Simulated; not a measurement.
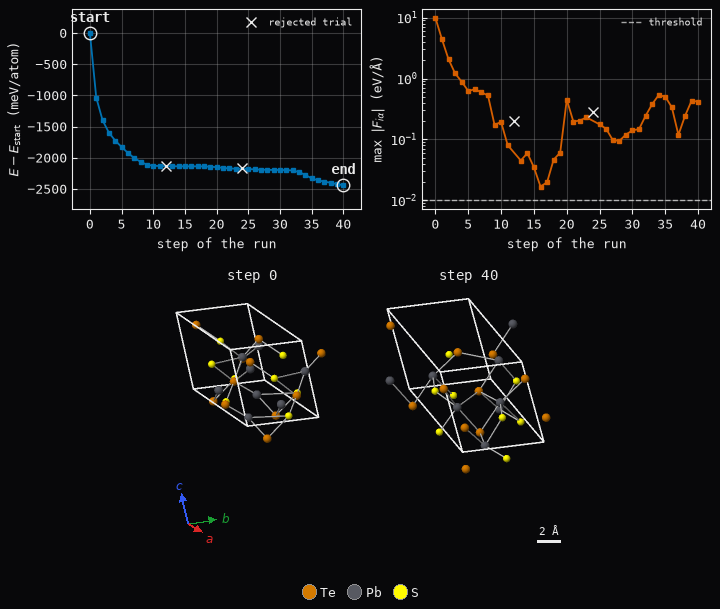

First and last geometry of a relaxation of a crystal of TePb2S (built on the VO2F-9 type type), with the history of the run. A ball-and-stick model of the conventional cell (2 times the calculation's cell), seen slightly off an axis. Lengths and directions refer to the drawn axes.

Theory: DFT, PBEsol, plane waves, PAW. Set-up: plane-wave cutoff 420 eV; k-point mesh 4 × 4 × 4; occupations fermi dirac; smearing width 0.03 eV; no spin polarisation; cell and atoms relaxed; force threshold 0.01 eV/Å; at most 120 steps.

Question: Read the history and describe the run.

Answer: The run was cut off at its time limit before the relaxation converged, so the last structure is only a point on the way. The energy falls by 2439 meV per atom in 38 accepted moves (40 points after the start). Largest force component: 9.9 eV/Å at the start, 0.42 eV/Å at the end. Pressure: 27.14 GPa at the start and 0.75 GPa at the end. The line search rejected the trial steps at points 12, 24 of the run. The largest moves relative to the cell, 4.32 Å, are those of Pb atoms. Largest moves by element: Pb 4.32 Å, Te 2.49 Å, S 1.62 Å. The drawn cell changes as follows: a 12.176 → 12.243 Å (+0.5 %), b 6.836 → 7.806 Å (+14.2 %), c 7.111 → 7.807 Å (+9.8 %), β 123.0° → 141.5°; the volume changes by −6.4 %. Near-neighbour distances that change, for instance: Pb–Te 2.232 → 7.925 Å, Pb–S 7.192 → 2.876 Å, Pb–Te 7.017 → 3.098 Å, S–Te 2.671 → 5.799 Å. New bonds form: Pb–S (4.26 → 2.92 Å), Pb–S (4.92 → 2.70 Å), Pb–S (7.19 → 2.88 Å), Pb–Te (5.10 → 3.22 Å). Bonds break: Pb–Te (2.50 → 4.44 Å). Bond angles that change, for instance: Pb–Te–Pb 85.7° → 93.0°. The space group stays Cc (No. 9). The run took 9.3 min on 2 threads of AMD EPYC 7R13 Processor (Zen 3) (shared host), peak memory 0.83 GiB.

```json
{"step": "0", "E − E(0), meV/atom": "0.00", "largest force component, eV/Å": "9.8968", "pressure, GPa": "27.14", "volume, Å³/atom": "31.041", "note": ""}
{"step": "1", "E − E(0), meV/atom": "-1034.02", "largest force component, eV/Å": "4.3839", "pressure, GPa": "12.48", "volume, Å³/atom": "32.944", "note": ""}
{"step": "2", "E − E(0), meV/atom": "-1398.95", "largest force component, eV/Å": "2.0585", "pressure, GPa": "7.58", "volume, Å³/atom": "33.544", "note": ""}
{"step": "3", "E − E(0), meV/atom": "-1598.25", "largest force component, eV/Å": "1.2127", "pressure, GPa": "3.96", "volume, Å³/atom": "34.380", "note": ""}
{"step": "4", "E − E(0), meV/atom": "-1725.09", "largest force component, eV/Å": "0.8855", "pressure, GPa": "1.07", "volume, Å³/atom": "35.007", "note": ""}
{"step": "5", "E − E(0), meV/atom": "-1826.49", "largest force component, eV/Å": "0.6248", "pressure, GPa": "-0.59", "volume, Å³/atom": "35.020", "note": ""}
{"step": "6", "E − E(0), meV/atom": "-1922.15", "largest force component, eV/Å": "0.6665", "pressure, GPa": "-1.36", "volume, Å³/atom": "34.438", "note": ""}
{"step": "7", "E − E(0), meV/atom": "-2005.01", "largest force component, eV/Å": "0.5932", "pressure, GPa": "-1.08", "volume, Å³/atom": "33.497", "note": ""}
{"step": "8", "E − E(0), meV/atom": "-2063.58", "largest force component, eV/Å": "0.5268", "pressure, GPa": "-0.13", "volume, Å³/atom": "32.452", "note": ""}
{"step": "9", "E − E(0), meV/atom": "-2111.43", "largest force component, eV/Å": "0.1736", "pressure, GPa": "-0.74", "volume, Å³/atom": "31.438", "note": ""}
{"step": "10", "E − E(0), meV/atom": "-2127.06", "largest force component, eV/Å": "0.1934", "pressure, GPa": "-0.46", "volume, Å³/atom": "30.658", "note": ""}
{"step": "12", "E − E(0), meV/atom": "-2130.37", "largest force component, eV/Å": "0.1979", "pressure, GPa": "0.06", "volume, Å³/atom": "29.792", "note": "rejected"}
{"step": "13", "E − E(0), meV/atom": "-2135.75", "largest force component, eV/Å": "0.0451", "pressure, GPa": "-0.17", "volume, Å³/atom": "30.005", "note": ""}
{"step": "15", "E − E(0), meV/atom": "-2136.67", "largest force component, eV/Å": "0.0348", "pressure, GPa": "0.19", "volume, Å³/atom": "29.496", "note": ""}
{"step": "16", "E − E(0), meV/atom": "-2136.87", "largest force component, eV/Å": "0.0168", "pressure, GPa": "-0.06", "volume, Å³/atom": "29.621", "note": ""}
{"step": "18", "E − E(0), meV/atom": "-2138.06", "largest force component, eV/Å": "0.0465", "pressure, GPa": "-0.07", "volume, Å³/atom": "29.657", "note": ""}
{"step": "19", "E − E(0), meV/atom": "-2142.99", "largest force component, eV/Å": "0.0609", "pressure, GPa": "0.10", "volume, Å³/atom": "29.646", "note": ""}
{"step": "21", "E − E(0), meV/atom": "-2162.33", "largest force component, eV/Å": "0.1967", "pressure, GPa": "0.54", "volume, Å³/atom": "29.838", "note": ""}
{"step": "23", "E − E(0), meV/atom": "-2175.94", "largest force component, eV/Å": "0.2301", "pressure, GPa": "-0.19", "volume, Å³/atom": "29.644", "note": ""}
{"step": "24", "E − E(0), meV/atom": "-2158.54", "largest force component, eV/Å": "0.2844", "pressure, GPa": "-0.97", "volume, Å³/atom": "30.059", "note": "rejected"}
{"step": "26", "E − E(0), meV/atom": "-2185.61", "largest force component, eV/Å": "0.1492", "pressure, GPa": "0.18", "volume, Å³/atom": "29.803", "note": ""}
{"step": "27", "E − E(0), meV/atom": "-2191.20", "largest force component, eV/Å": "0.0977", "pressure, GPa": "-0.09", "volume, Å³/atom": "29.870", "note": ""}
{"step": "29", "E − E(0), meV/atom": "-2194.96", "largest force component, eV/Å": "0.1199", "pressure, GPa": "0.14", "volume, Å³/atom": "29.845", "note": ""}
{"step": "31", "E − E(0), meV/atom": "-2196.81", "largest force component, eV/Å": "0.1475", "pressure, GPa": "-0.35", "volume, Å³/atom": "29.587", "note": ""}
{"step": "32", "E − E(0), meV/atom": "-2203.51", "largest force component, eV/Å": "0.2435", "pressure, GPa": "0.04", "volume, Å³/atom": "29.027", "note": ""}
{"step": "34", "E − E(0), meV/atom": "-2275.05", "largest force component, eV/Å": "0.5352", "pressure, GPa": "1.33", "volume, Å³/atom": "28.477", "note": ""}
{"step": "35", "E − E(0), meV/atom": "-2329.93", "largest force component, eV/Å": "0.5032", "pressure, GPa": "-0.22", "volume, Å³/atom": "29.383", "note": ""}
{"step": "37", "E − E(0), meV/atom": "-2382.99", "largest force component, eV/Å": "0.1187", "pressure, GPa": "-0.33", "volume, Å³/atom": "29.601", "note": ""}
{"step": "38", "E − E(0), meV/atom": "-2399.97", "largest force component, eV/Å": "0.2423", "pressure, GPa": "0.03", "volume, Å³/atom": "29.329", "note": ""}
{"step": "40", "E − E(0), meV/atom": "-2438.58", "largest force component, eV/Å": "0.4185", "pressure, GPa": "0.75", "volume, Å³/atom": "29.054", "note": ""}
```
